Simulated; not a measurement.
**Cr3C: one candidate structure**

Where does Cr3C go from the start given, Ni3Sn (D0_19) type (P6_3/mmc, No. 194)?

Method: DFT PBE, scalar-relativistic, plane waves, PAW.

## 1. Starting point

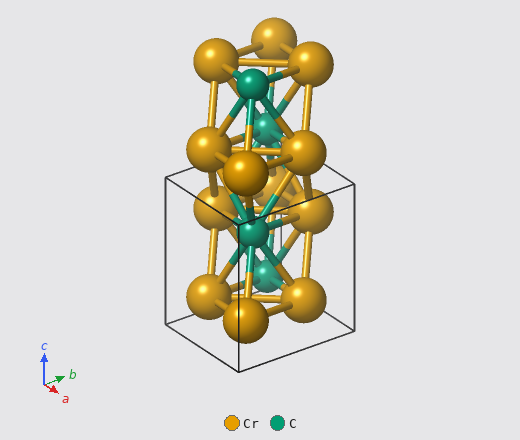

The starting structure, seen slightly off an axis (chromium amber, carbon teal). 1×1×2 cells are drawn.

As a file:

```xyz
8
Lattice="4.8063 0.0000 0.0000 -2.4031 4.1624 0.0000 0.0000 0.0000 3.8578" Properties=species:S:1:pos:R:3 pbc="T T T"
Cr    2.4031    2.7721    0.9644
Cr   -1.1992    3.4673    2.8933
Cr    1.2040    0.6951    0.9644
Cr    0.0000    1.3902    2.8933
Cr    3.6023    0.6951    0.9644
Cr    1.1992    3.4673    2.8933
C     0.0000    2.7749    0.9644
C     2.4031    1.3875    2.8933
```

## 2. Quick check of gap, pressure and forces

The input, input.yaml:

```yaml
crystal:
  lattice:
    - [4.8062977939, 0.0, 0.0]
    - [-2.403148897, 4.1623759877, 0.0]
    - [0.0, 0.0, 3.8577955544]
  atoms:
    - { symbol: Cr, position: [0.833, 0.666, 0.25], spin: 3.0 }
    - { symbol: Cr, position: [0.167, 0.833, 0.75], spin: 3.0 }
    - { symbol: Cr, position: [0.334, 0.167, 0.25], spin: 3.0 }
    - { symbol: Cr, position: [0.167, 0.334, 0.75], spin: 3.0 }
    - { symbol: Cr, position: [0.833, 0.167, 0.25], spin: 3.0 }
    - { symbol: Cr, position: [0.666, 0.833, 0.75], spin: 3.0 }
    - { symbol: C, position: [0.3333333333, 0.6666666667, 0.25] }
    - { symbol: C, position: [0.6666666667, 0.3333333333, 0.75] }
basis:
  ecutwfc: 420
kpoints:
  mp_grid: { grid: [6, 6, 6] }
hamiltonian:
  xc: pbe
scf:
  occupations: { method: gaussian, width: 0.1 }
  lower_state_search: "off"
output:
  forces: true
  stress: true
  eigenvalues: true
  populations: true
magnetization:
  spin_polarized: true
```

Launch:

```console
$ dft run input.yaml --threads 1 --pin off --max-ram 2560MiB --backend cpu --events-out ev --progress --plain --runs-dir out
```

Log, shortened:

```text
Warning: RAYON_NUM_THREADS=1 ignored (pool sized by the plan → 1); use --threads N
[...]
Pseudopotentials: kind: paw
Pseudopotential: Cr, paw, valence charge 14, recommended cutoff 420 eV (normal), Cr.paw
Pseudopotential: C, paw, valence charge 4, recommended cutoff 420 eV (normal), C.paw
Functional definition: PBE
[...]
Crystal: 8 atoms, lattice volume = 77.178 Å³
Basis set: ecut = 420 eV, 1501 PW (Γ), exchange–correlation on 72×72×54 points (8 copies of the dense FFT grid, shifted against one another)
Bands: 66, of which v1, the nominal top of the filled ones, is band 46 counted from 1 (45 counted from 0)
Symmetry: 24 space group operations
Space group: P63/mmc (ITA 194), of the structure as read, at distance tolerance 4.3e-5 Å
Magnetic group: BNS 194.263 (UNI 1493), of the structure as read, at distance tolerance 4.3e-5 Å
k-points: 28 of 216
[...]
WARN: the starting moments were not kept: the SCF closed with an absolute magnetisation of 1.0e-5 μB, where they sum to 18 μB in size (6 sites). That is at most 0.1 of that sum. Measured as dr2_m measures the in/out step, that magnetisation stands 8.0e-12 eV from none, at or under the [...]
  atom   3  Cr     0.43952231     0.25375832     0.00000000
  atom   4  Cr    -0.00000000     0.50751664     0.00000000
  atom   5  Cr    -0.43952231     0.25375832    -0.00000000
  atom   6  Cr    -0.43952231    -0.25375832    -0.00000000
  atom   7  C      0.00000000     0.00000000    -0.00000000
  atom   8  C      0.00000000    -0.00000000     0.00000000
[...]
--- Stress (GPa, compression-positive) ---
       -4.263947      -0.000000      -0.000000
        0.000000      -4.263947       0.000000
       -0.000000       0.000000      14.406770
  P = ⅓ Tr σ = 1.9596 GPa (19.596 kbar)
--- Band table (eV; the first three rows and the last of 56) ---
[...]
--- Löwdin populations: 8 sites ---
  site symbol       q [e]    m [muB]
     0     Cr     13.6678    -0.0000
     1     Cr     13.6678    -0.0000
     2     Cr     13.6678    -0.0000
     3     Cr     13.6678    -0.0000
     4     Cr     13.6678    -0.0000
     5     Cr     13.6678    -0.0000
     6      C      4.7954     0.0000
     7      C      4.7954     0.0000
  spilling = 0.004377 (of n_electrons = 92.000000)
```

Run time: 14 s. Hardware: 1 thread of Intel Xeon 6975P-C (Granite Rapids), shared host; peak memory 0.54 GiB.

Per atom:

```csv
atom,Löwdin electrons
Cr1,13.67
Cr2,13.67
Cr3,13.67
Cr4,13.67
Cr5,13.67
Cr6,13.67
C7,4.80
C8,4.80
```

The Löwdin counts miss 0.40 of the 92 electrons, which the atomic orbitals do not span, so they are no charges.

From the probe: pressure 2.0 GPa, largest force 0.51 eV/Å, gap on this mesh none (metal). Stress or forces are large, so a loose relaxation on a coarse mesh comes first.

(Part 1 of 4 ends here.)
